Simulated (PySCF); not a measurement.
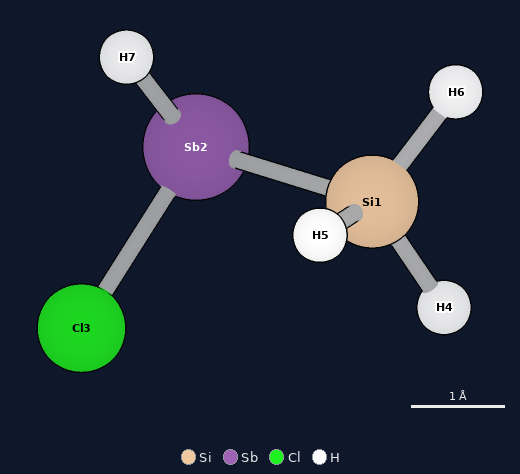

Fig. 1: The structure as given in the input (ball-and-stick view, seen at a tilt; atoms are numbered from 1 in the order of the input). Sticks mark near contacts. Bond lengths as drawn: Cl–Sb 2.37 Å, H–Sb 1.71 Å, H–Si 1.48 to 1.49 Å and Sb–Si 2.58 Å.

# Single-point calculation of SiSbH4Cl

System: SiSbH4Cl.
Method: SVWN5/def2-TZVPP, RKS, core potentials def2-svp (PySCF 2.14.0).

The geometry was optimised with PBE0-D4/def2-TZVP.

The program's output:
```
converged SCF energy = -989.370970909295
total energy: -989.37097091 hartree
```

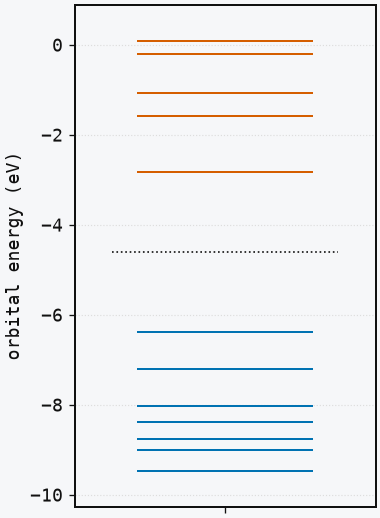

Fig. 2: Orbital energies near the frontier; the dotted line parts filled from empty levels, and levels within 0.02 eV of each other stand side by side. Highest filled −6.39 eV, lowest empty −2.84 eV, 3.55 eV apart.

This output came from the following input.

The input (input.py):
```python
from pyscf import gto, dft

mol = gto.M(
    atom='''
Si      -0.882320       0.422478      -0.104567
Sb       0.792687      -1.471088       0.433528
Cl       2.231842      -0.858752      -1.344243
H       -1.603204       0.068619      -1.353611
H       -0.170363       1.712827      -0.273181
H       -1.861457       0.521389       1.012352
H        1.564056      -0.459657       1.582203
''',
    ecp={'Sb': 'def2-svp'},
    max_memory=1860,
    basis='def2-tzvpp',
    verbose=3,
    spin=0,
)

calc0 = dft.RKS(mol)
calc0.xc = 'svwn'
calc0.grids.level = 5
calc0.conv_tol = 1e-10
calc0.kernel()
if not calc0.converged:
    calc0 = calc0.newton().run(calc0.mo_coeff, calc0.mo_occ)

e_tot = calc0.e_tot
print(f'total energy: {e_tot:.8f} hartree')
```

Launched with:
```bash
OMP_NUM_THREADS=1 python input.py
```

Summary:

- outcome: converged
- total energy: −989.370971 hartree
- basis functions: 190
- HOMO: −6.39 eV
- LUMO: −2.84 eV
- dipole moment: 2.23 D
- hardware: 1 thread of Arm Neoverse V2, 24 GiB of memory available, shared host
- wall time: 44 s
- peak memory: 1.6 GiB
